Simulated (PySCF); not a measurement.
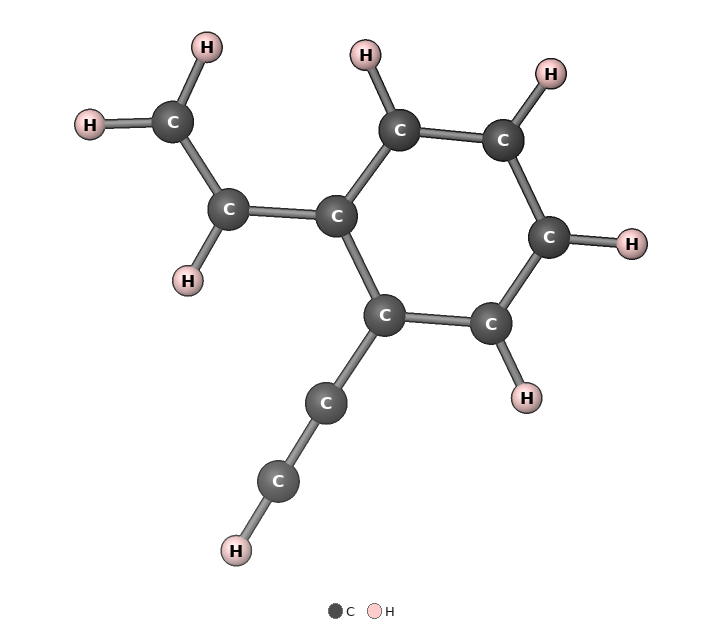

All atoms lie in one plane, which faces the viewer. The species has charge +1 and is a spin doublet. The computed structure is the end point of a PBE0-D3(BJ)/def2-SVP optimisation. No frequency run is at hand to confirm it as a minimum.

Q: Which symmetry elements does this geometry have?

A: It has 1 mirror plane, so the point group is Cs. The group has 2 operations. The geometry is achiral, and symmetry allows a dipole moment.

The PBE0-D3(BJ)/def2-SVP geometry optimisation behind this (18 atoms in its input) took 3.6 min of wall time on one thread (processor not recorded).
